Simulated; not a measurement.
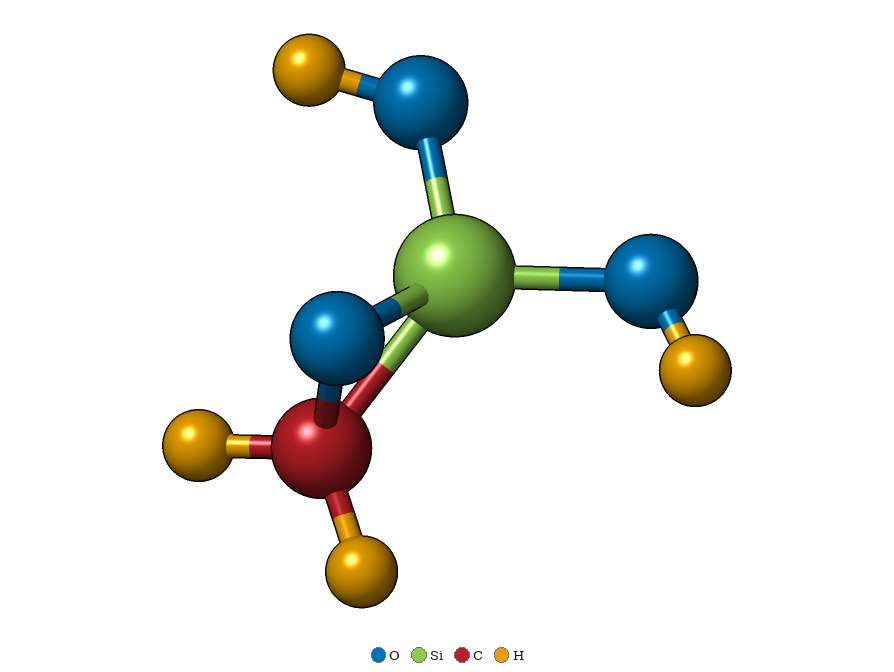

Source: calculation with the program.

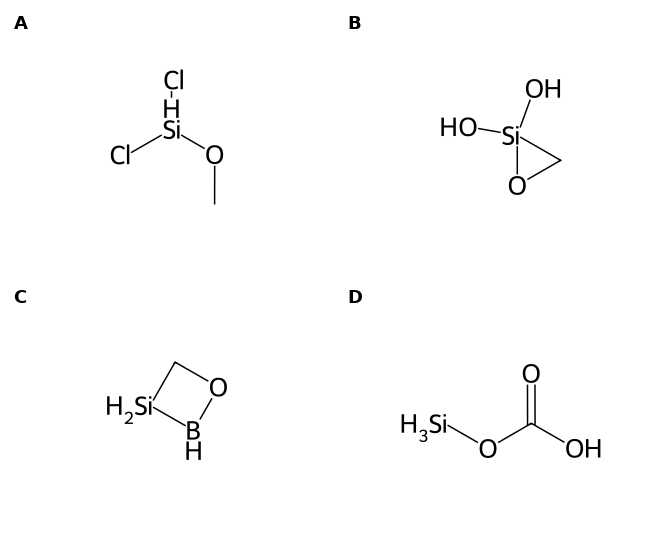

The first picture shows one of the molecules drawn in the second. Which?

Answer. B, `O[Si]1(O)CO1`.

Time and hardware: 4 timed runs behind this (inputs of 9 atoms) took 8 to 37 s of wall time each, on 2 to 4 threads of Arm Neoverse V1. The hosts were shared, and the program was a development build.
